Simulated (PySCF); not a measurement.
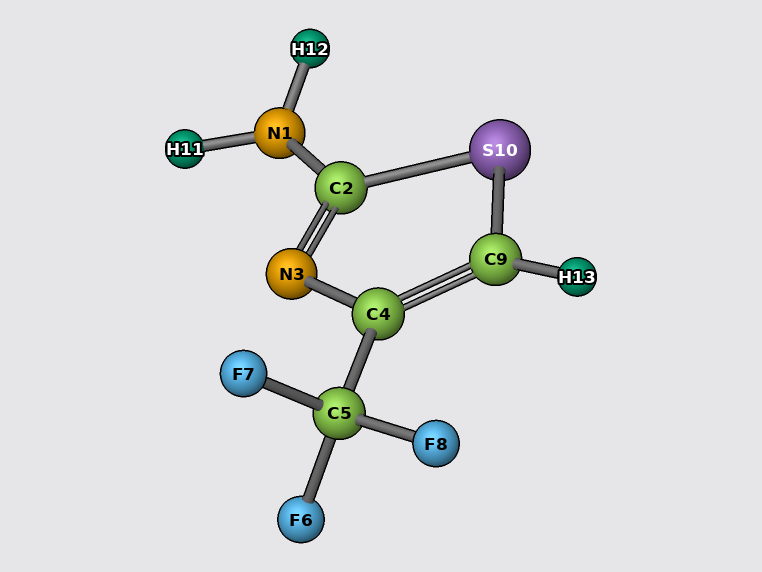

The questions are on isotropic NMR shieldings of the N atoms. The geometry was computed by an optimisation with PBE0-D3(BJ)/def2-SVP. No frequency run is at hand to confirm it as a minimum. Properties computed with GIAO PBE0/pcSseg-1 NMR shielding, non-relativistic, gas phase (PySCF 2.14.0).

List the isotropic NMR shieldings of the N atoms.

```json
{"atom": "N1", "σ (ppm)": "180.4"}
{"atom": "N3", "σ (ppm)": "−17.3"}
```

Timing: the PBE0/pcSseg-1 NMR shielding run behind this (13 atoms in its input) needed 36 s (wall time) on one thread (processor not recorded).
